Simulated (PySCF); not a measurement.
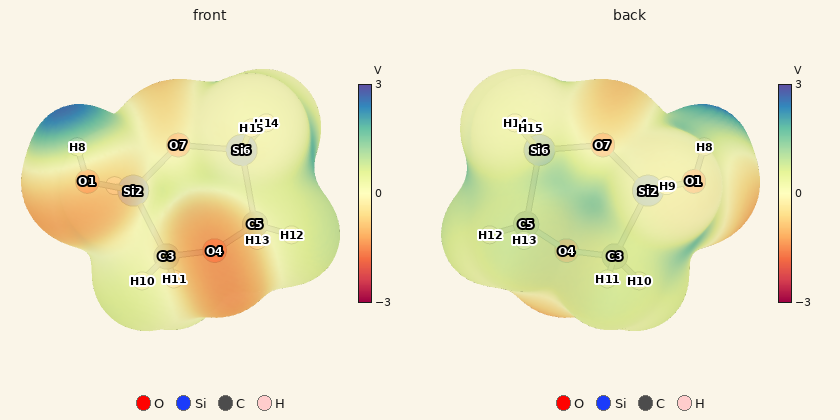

*C$_{2}$H$_{8}$O$_{3}$Si$_{2}$. The molecular electrostatic potential painted on the density surface at 0.002 e/bohr³, seen from the front and from behind; the colour scale runs from red (negative) to blue (positive).*

Geometry: GFN2-xTB.

Level of theory: B3LYP/def2-SVPD, SCF density, gas phase (PySCF 2.14.0).

```xyz
15

O     2.7192   -0.2838    0.3711
Si    1.2238    0.0722    0.8723
C     0.1062   -1.4331    0.5128
O    -0.6632   -1.2787   -0.6701
C    -1.6229   -0.2274   -0.6183
Si   -0.7344    1.4447   -0.8782
O     0.6311    1.3242    0.0048
H     3.3126    0.4050    0.0796
H     1.1782    0.5278    2.2564
H     0.6957   -2.3344    0.3417
H    -0.5703   -1.6383    1.3555
H    -2.3337   -0.4563   -1.4137
H    -2.1705   -0.2792    0.3334
H    -1.4799    2.5639   -0.3089
H    -0.2962    1.6012   -2.2602
```

**Which sites attract a positive test charge, and which a negative one?**

A positive charge is drawn to the negative regions and a negative charge to the positive ones. The most negative region (about −1.4 V) lies over O4, the most positive (about +2.5 V) over H8. O4 is a likely acceptor of a hydrogen bond.

**What dipole moment does the calculation give?**

Its dipole moment is 1.13 D.

Time and hardware: the TDDFT B3LYP/def2-SVPD run behind this (15 atoms in its input) took 94 s of wall time on one thread of Arm Neoverse V1, with a peak memory of 0.81 GiB. The host was shared, so the time is rough.
